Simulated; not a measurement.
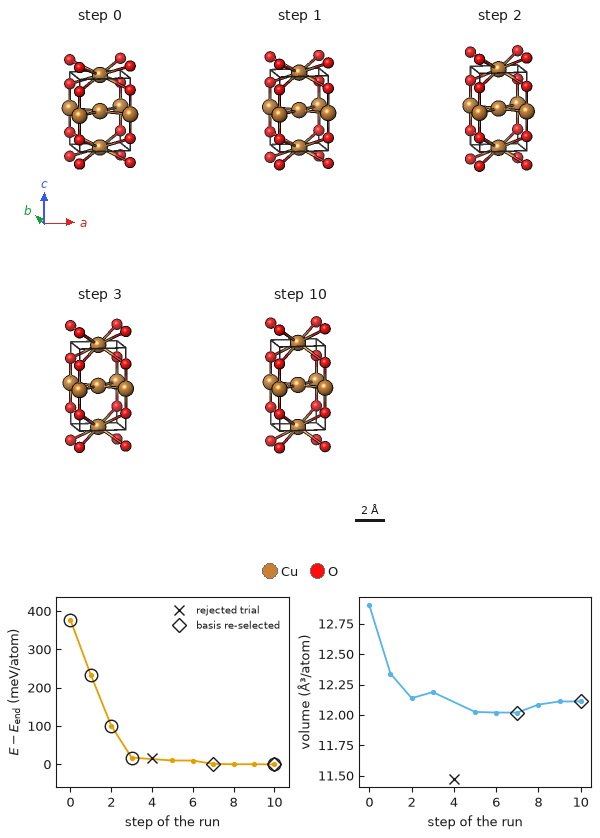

Frames of a relaxation of a crystal of Cu₃O₂ (a generated structure, set up in P4/mmm) (coarse preliminary run), marked on the history of the run. Style: ball-and-stick. Shown: the cell of the calculation, slightly off an axis.

Computed with DFT PBE, scalar-relativistic, plane waves, PAW. Set-up: plane-wave cutoff 420 eV; k-point mesh 6 × 6 × 4; occupations gaussian; smearing width 0.1 eV; collinear spin; cell and atoms relaxed; force threshold 0.04 eV/Å; at most 70 steps.

Question: Describe the path.

Answer: The largest moves relative to the cell, 0.21 Å, are those of O atoms. Cu stays in place. Cell: a = b 3.566 → 3.210 Å (−10.0 %), c 5.072 → 5.878 Å (+15.9 %). Volume −6.1 %. Near-neighbour distances that change, for instance: O–O 1.680 → 2.363 Å, Cu–Cu 2.536 → 2.939 Å, Cu–Cu 2.522 → 2.269 Å, Cu–O 2.658 → 2.559 Å. The space group stays P4/mmm (No. 123). After 7 accepted moves (10 points after the start) the energy has fallen by 377 meV per atom. Largest force component: 0.48 eV/Å at the start, 0.00021 eV/Å at the end. The pressure goes from 5.52 to 0.03 GPa. The line search rejected the trial step at point 4 of the run. The SCF was repeated twice at an unchanged geometry on a basis and grid sized afresh for the cell, which shifted the energy by 8.7 meV per atom at most. The program noted that the starting moments weren't kept. The run may lie on a higher electronic state than the lowest, so the end point isn't shown to be the ground-state structure. Cost: 3.3 min on 1 thread of Arm Neoverse V2, on a shared host, peak memory 0.41 GiB. From step 0 to 1: O atoms move most (0.02 Å), volume −4.3 %, energy −144 meV per atom. From step 1 to 2: O atoms move most (0.06 Å), volume −1.6 %, energy −132 meV per atom. From step 2 to 3: O atoms move most (0.11 Å), volume +0.4 %, energy −83.7 meV per atom. From step 3 to 10: volume −0.6 %, energy −17.5 meV per atom.
